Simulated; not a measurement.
System: FeCuSeO, space group P1 (No. 1), 8 atoms in the cell.

```
Cu Se Fe O
1.0
     3.84448   -0.01514   -0.00327
    -0.01514    3.88271   -0.02907
    -0.00741   -0.06575    8.62749
Cu Se Fe O
2 2 2 2
Cartesian
  2.7762 0.8202 4.1613
  0.7492 2.8127 4.2606
  0.9227 0.9985 2.9195
  2.8911 2.9862 5.6056
  1.0722 2.9440 0.0131
  2.7703 0.9664 0.0341
  0.9686 0.8151 7.9431
  2.9279 2.9590 0.6452
```

Level of theory: DFT with r2SCAN, PAW plane waves, spin-polarised, 5×5×2 k mesh, 500 eV cutoff, Fermi-Dirac smearing of 0.1 eV.

Predict the main features of the density of states.

It is a metal. The density of states at the Fermi level is about 4.7 per eV and cell (mean within 0.25 eV), or 0.59 per atom. By projected weight, the states within 0.3 eV of the Fermi level are Fe 3d (40 %), Se 4p (35 %) and Cu 3d (20 %). At the Fermi level spin up gives about 1.5 and spin down about 3.2 states per eV, a polarisation (up − down)/(up + down) of about −0.4. The two spin channels differ: the cell has a net moment of 8.7 μB, with spin up in the majority.

The structure was built from a prototype or by substitution, so it need not be a known phase.

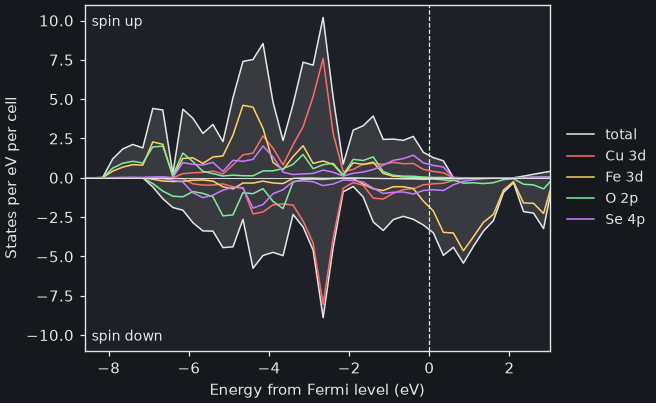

Density of states. Energies are counted from the Fermi level. The partial curves are projected on Löwdin-orthogonalised atomic shells. Spin-down states are drawn negative.

Timing: the run behind this (8 atoms in its input) needed 1.7 min of wall time on one thread (processor not recorded). The program was a development build.
